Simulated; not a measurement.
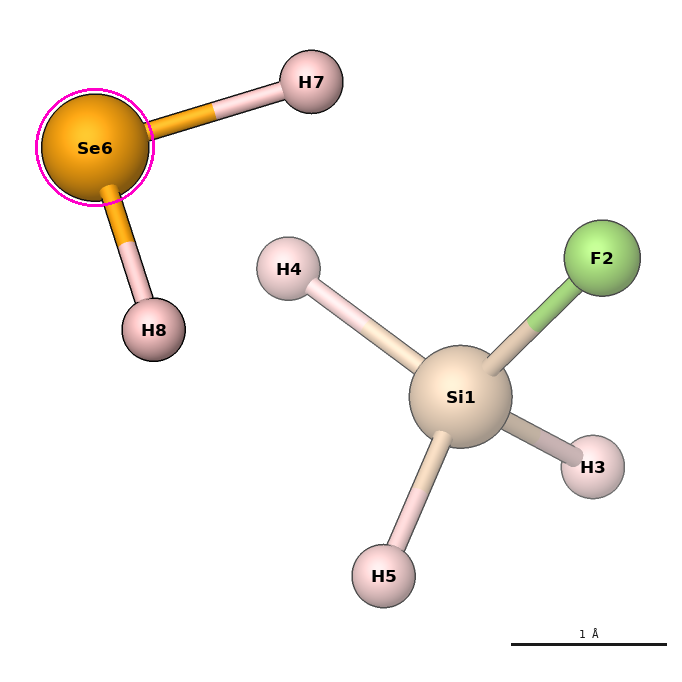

Simulated data, not a measurement (program: the program).

Orthographic view. Depth is shown by fading: the farther an atom, the more it takes the colour of the background. Geometry: a pair of rigid molecules at a changed separation.

### Name the neighbours of the circled atom.

The circled atom is Se6; it is bonded to H7, H8.

### Which atom is nearest the viewer?

H8, 3.1 Å in front of the mean position.

### Which atom is farthest from the viewer?

H3, 2.7 Å behind the mean position.

Cost: the PBE-D4/def2-TZVPPD run behind this (8 atoms in its input) took 1.1 s of wall time on 4 threads of Intel Xeon Platinum 8488C. The host was shared, and the program was a development build.
